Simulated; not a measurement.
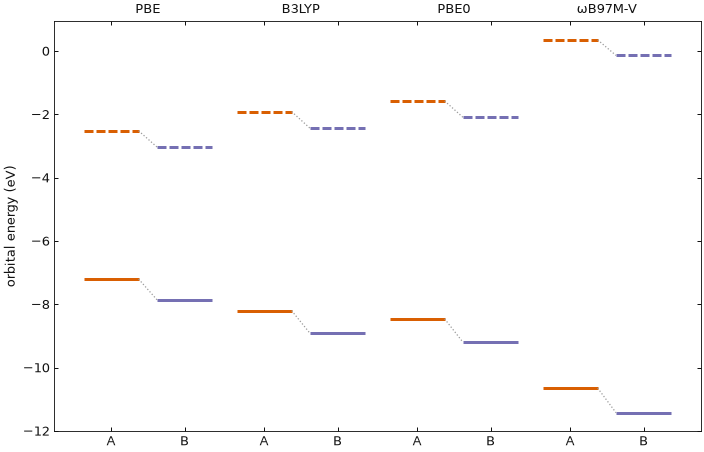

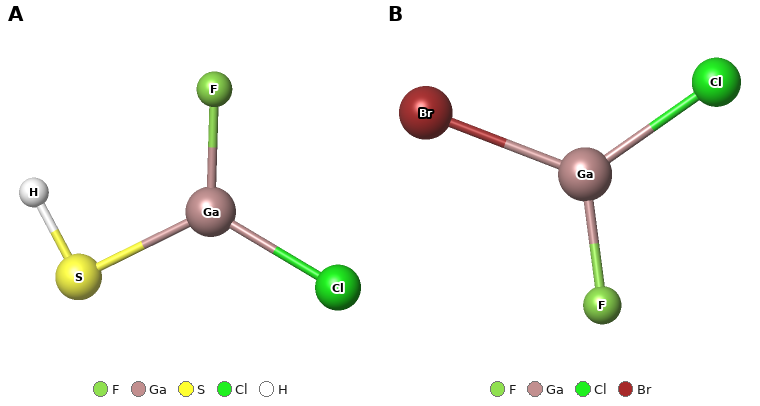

One change: A, GaHSClF (SMILES [F][Ga]([SH])[Cl]), becomes B, GaBrClF (SMILES [F][Ga]([Cl])[Br]). SH on Ga is replaced by Br. HOMO (solid) and LUMO (dashed) computed in def2-TZVPP at PBE0-D4/def2-TZVP geometries, both minima by their frequencies, gas phase. Empty levels above zero depend strongly on the basis.

What does the change do to HOMO and LUMO?

Answer. PBE: the HOMO falls by 0.66 eV, the LUMO falls by 0.51 eV, and the separation goes from 4.68 to 4.83 eV. B3LYP: the HOMO falls by 0.72 eV, the LUMO falls by 0.53 eV, and the separation goes from 6.29 to 6.48 eV. PBE0: the HOMO falls by 0.74 eV, the LUMO falls by 0.52 eV, and the separation goes from 6.88 to 7.11 eV. ωB97M-V: the HOMO falls by 0.78 eV, the LUMO falls by 0.49 eV, and the separation goes from 11.00 to 11.29 eV.

Do the functionals agree on the effect?

Answer. They agree on the direction for both levels; the HOMO shift lies between −0.78 and −0.66 eV and the LUMO shift between −0.53 and −0.49 eV, while the separations themselves differ by up to 6.5 eV between functionals.
